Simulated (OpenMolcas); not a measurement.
**triplet HS− at 6 levels**

Aim: a comparison of 6 runs (ROHF/3-21G, UHF/3-21G, U-r2SCAN/3-21G, UB3LYP/3-21G, UM06-2X/3-21G, UPBE/3-21G) of triplet HS−. 

The results are computed with OpenMolcas 26.06.

1 further run of the same task is left out (it didn't finish).

## 1. Starting point

The species is HS− (2 atoms), meant as a triplet with charge -1. SMILES of the parent species: `[SH-]`. The coordinates come from a PBE0-D4/def2-TZVPD relaxation. That shape belongs to the parent species and isn't relaxed for this state.

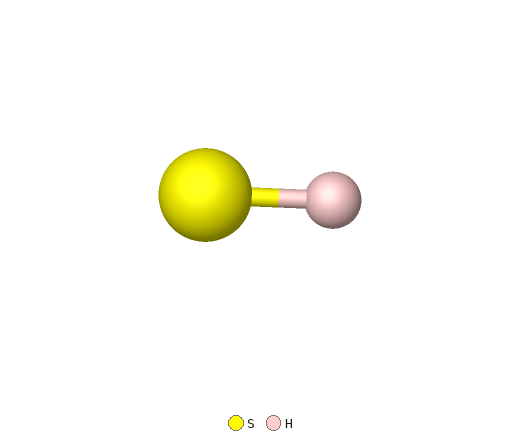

The structure, seen from a chosen angle (sulfur yellow, hydrogen pink).

## 2. The energy at ROHF/3-21G (run 1)

coord.xyz reads:

```xyz
2

S      0.574700    -0.187900     0.295500
H     -0.574700     0.187900    -0.295500
```

step1.input reads:

```
* HS Hartree-Fock

&GATEWAY
 BasLib=$CurrDir
 Coord=coord.xyz
 Basis=3-21G
 Group=NoSym

&SEWARD

&SCF
 UHF
 Charge=-1
 Spin=3
 PrOrbitals=1 1

&RASSCF
 FileOrb=$Project.UnaOrb
 Spin=3
 Nactel=2 0 0
 Inactive=8
 Ras2=2
 OutOrbitals=Canonical
 OrbListing=Nothing
```

The basis set 3-21G is read from a file made from the Basis Set Exchange's data (not shown).

Started as:

```console
$ export MOLCAS_MEM=1860
$ pymolcas step1.input > step1.log
```

The program printed:

```text
--- Start Module: gateway ---
[...]
--- Stop Module: gateway /rc=_RC_ALL_IS_WELL_ ---
[...]
      Basis functions           15
[...]
--- Start Module: scf ---
[...]
       Convergence after  20 Iterations
[...]
::    Total SCF energy                               -395.9499416638
[...]
      Total spin, S                                     1.0004465246
[...]
--- Stop Module: scf /rc=_RC_ALL_IS_WELL_ ---
--- Start Module: rasscf ---
[...]
      Number of active orbitals                  2
[...]
      Spin quantum number                      1.0
[...]
      Active orbitals                            2
[...]
      Number of CSFs                             1
[...]
      Number of root(s) required                 1
[...]
      Convergence after  7 iterations
[...]
      printout of CI-coefficients larger than  0.05 for root  1
      energy=    -395.949432
      conf/sym  11     Coeff  Weight
             1  uu   1.00000 1.00000
      Natural orbitals and occupation numbers for root  1
      sym 1:   1.000000   1.000000
      ************************************************************************************************************************
      *                                                    Final results                                                     *
[...]
::    RASSCF root number  1 Total energy:   -395.94943189
[...]
      Total electronic charge=   18.000000
      Total            charge=   -1.000000
[...]
      Dipole Moment (debye):
      Origin of the operator (angstrom)=    0.5396   -0.1764    0.2774
                   X=  9.4699E-01               Y= -3.0962E-01               Z=  4.8693E-01           Total=  1.1089E+00
      Center of Charge (angstrom)
[...]
--- Stop Module: rasscf /rc=_RC_ALL_IS_WELL_ ---
[...]
```

It took 2.6 s on 1 thread of Arm Neoverse V1, shared host; peak memory 0.37 GiB.

## 3. The energy at UHF/3-21G (run 2)

coord.xyz is that of step 2.

test.input reads:

```
&GATEWAY
 BasLib
 $CurrDir
 Coord
 coord.xyz
 Basis
 3-21G
 Group
 NoSym

&SEWARD

&SCF
 UHF
 Charge
 -1
 Spin
 3
 Thresholds
 1e-10 1e-07 1e-07 1e-05
 PrOrbitals
 1 1
```

The basis set 3-21G is read from a file made from the Basis Set Exchange's data (not shown).

Started as:

```console
$ export MOLCAS_MEM=1860
$ pymolcas test.input > test.log
```

The program printed:

```text
--- Start Module: gateway ---
[...]
--- Stop Module: gateway /rc=_RC_ALL_IS_WELL_ ---
--- Start Module: seward ---
[...]
      Basis functions           15
--- Stop Module: seward /rc=_RC_ALL_IS_WELL_ ---
--- Start Module: scf ---
[...]
       Convergence after  21 Iterations
[...]
::    Total SCF energy                               -395.9499416638
[...]
      Total spin, S                                     1.0004465254
[...]
      Total electronic charge=   18.000000
      Total            charge=   -1.000000
[...]
      Dipole Moment (debye):
      Origin of the operator (angstrom)=    0.5396   -0.1764    0.2774
                   X=  9.2860E-01               Y= -3.0361E-01               Z=  4.7747E-01           Total=  1.0874E+00
      Center of Charge (angstrom)
[...]
--- Stop Module: scf /rc=_RC_ALL_IS_WELL_ ---
[...]
```

It took 1.9 s on 1 thread of Arm Neoverse V1, shared host; peak memory 0.37 GiB.

Run 3 isn't shown in full; the table further down has it.

## 4. A single-point energy at UB3LYP/3-21G (run 4)

coord.xyz is that of step 3.

test.input reads:

```
* HS Kohn-Sham DFT

&GATEWAY
  BasLib
  $CurrDir
  Coord
  coord.xyz
  Basis
  3-21G
  Group
  NoSym

&SEWARD
  GridInput
  Grid=UltraFine
  End of Grid

&SCF
  UHF
  Charge
  -1
  Spin
  3
  KSDFT
  B3LYP
  Thresholds
  1e-10 1e-07 1e-07 1e-05
  PrOrbitals
  1 1
```

The basis set 3-21G is read from a file made from the Basis Set Exchange's data (not shown).

Started as:

```console
$ export MOLCAS_MEM=1860
$ pymolcas test.input > test.log
```

The program printed:

```text
--- Start Module: gateway ---
[...]
--- Stop Module: gateway /rc=_RC_ALL_IS_WELL_ ---
--- Start Module: seward ---
[...]
      Basis functions           15
--- Stop Module: seward /rc=_RC_ALL_IS_WELL_ ---
--- Start Module: scf ---
[...]
       Convergence after  20 Iterations
[...]
::    Total KS-DFT energy                            -396.6307089934
[...]
      Total spin, S                                     1.0001210447
[...]
      Total electronic charge=   18.000000
      Total            charge=   -1.000000
[...]
      Dipole Moment (debye):
      Origin of the operator (angstrom)=    0.5396   -0.1764    0.2774
                   X=  1.0159E+00               Y= -3.3216E-01               Z=  5.2237E-01           Total=  1.1897E+00
      Center of Charge (angstrom)
[...]
--- Stop Module: scf /rc=_RC_ALL_IS_WELL_ ---
[...]
```

It took 5.4 s on 1 thread of Arm Neoverse V1, shared host; peak memory 0.37 GiB.

Run 5 isn't shown in full; the table further down has it.

## 5. A single-point energy at UPBE/3-21G (run 6)

coord.xyz is that of step 4.

test.inp reads:

```
* HS Kohn-Sham DFT
>>> EXPORT MOLCAS_PRINT=2
&gateway
baslib=$CurrDir
coord=coord.xyz
basis=3-21G
group=NoSym
&seward
gridinput
Grid=UltraFine
End of Grid
&scf
uhf
charge=-1
spin=3
ksdft=PBE
thresholds=1e-10 1e-07 1e-07 1e-05
prorbitals=1 1
```

The basis set 3-21G is read from a file made from the Basis Set Exchange's data (not shown).

Started as:

```console
$ export MOLCAS_MEM=1860
$ pymolcas test.inp > test.log
```

The program printed:

```text
--- Start Module: gateway ---
[...]
--- Stop Module: gateway /rc=_RC_ALL_IS_WELL_ ---
--- Start Module: seward ---
[...]
      Basis functions           15
--- Stop Module: seward /rc=_RC_ALL_IS_WELL_ ---
--- Start Module: scf ---
[...]
       Convergence after 279 Iterations
[...]
::    Total KS-DFT energy                            -396.4295641993
[...]
      Total spin, S                                     1.0000630828
[...]
      Total electronic charge=   18.000000
      Total            charge=   -1.000000
[...]
      Dipole Moment (debye):
      Origin of the operator (angstrom)=    0.5396   -0.1764    0.2774
                   X=  9.8799E-01               Y= -3.2303E-01               Z=  5.0801E-01           Total=  1.1570E+00
      Center of Charge (angstrom)
[...]
--- Stop Module: scf /rc=_RC_ALL_IS_WELL_ ---
[...]
```

Wall time 45 s (1 thread of Arm Neoverse V1, shared host); peak memory 0.37 GiB.

## 6. All runs side by side

```tsv
run	level	SCF convergence threshold	integration grid	energy (Eh)	wall time
1	ROHF/3-21G	–	–	-395.949432	2.6 s
2	UHF/3-21G	1e-10	–	-395.949942	1.9 s
3	U-r2SCAN/3-21G	1e-10	UltraFine	-396.563327	28 s
4	UB3LYP/3-21G	1e-10	UltraFine	-396.630709	5.4 s
5	UM06-2X/3-21G	1e-10	UltraFine	-396.579843	11 s
6	UPBE/3-21G	1e-10	UltraFine	-396.429564	45 s
```

## 7. What came out

| quantity | value |
| --- | --- |
| run 6: total energy | -396.42956 Eh |
| run 6: HOMO energy (highest over α and β) | 8.00 eV |
| run 6: ⟨S²⟩ | 2.000 |

What this shows: Totals of different functionals can't be ranked against each other. In runs 2, 3, 4, 5, 6 the HOMO lies above zero, so the outermost electron may be held by the basis alone. All runs together took 94 s, the longest 45 s.
